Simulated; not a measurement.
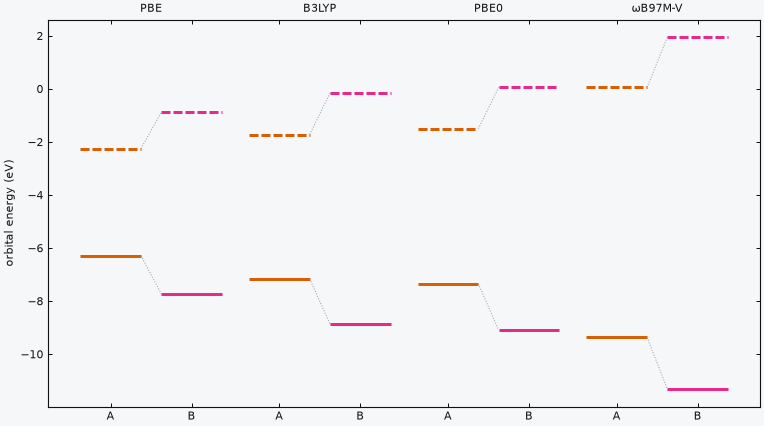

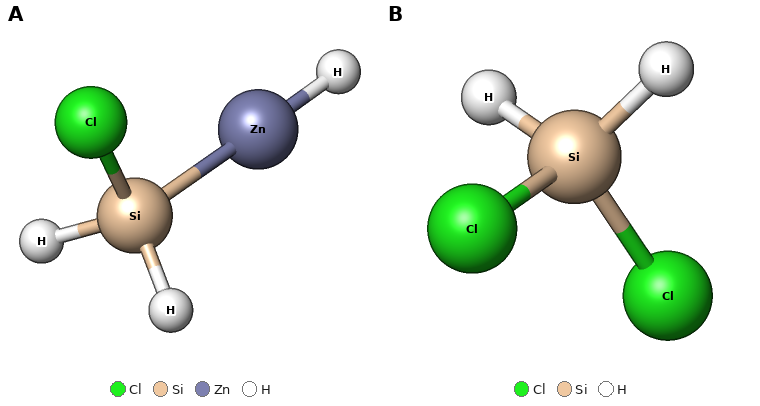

One change: A, ZnSiH₃Cl (SMILES Cl[SiH2][ZnH]), becomes B, SiH₂Cl₂ (SMILES Cl[SiH2]Cl). ZnH on Si is replaced by Cl. HOMO (solid) and LUMO (dashed) computed in def2-TZVPP at PBE0-D4/def2-TZVP geometries, both minima by their frequencies, gas phase. Empty levels above zero depend strongly on the basis.

**What does the change do to HOMO and LUMO?**

PBE: the HOMO falls by 1.43 eV, the LUMO rises by 1.36 eV, and the separation goes from 4.04 to 6.83 eV. B3LYP: the HOMO falls by 1.69 eV, the LUMO rises by 1.56 eV, and the separation goes from 5.44 to 8.69 eV. PBE0: the HOMO falls by 1.74 eV, the LUMO rises by 1.55 eV, and the separation goes from 5.85 to 9.15 eV. ωB97M-V: the HOMO falls by 1.94 eV, the LUMO rises by 1.90 eV, and the separation goes from 9.43 to 13.26 eV.

**Do the functionals agree on the effect?**

They agree on the direction for both levels; the HOMO shift lies between −1.94 and −1.43 eV and the LUMO shift between 1.36 and 1.90 eV, while the separations themselves differ by up to 6.4 eV between functionals.
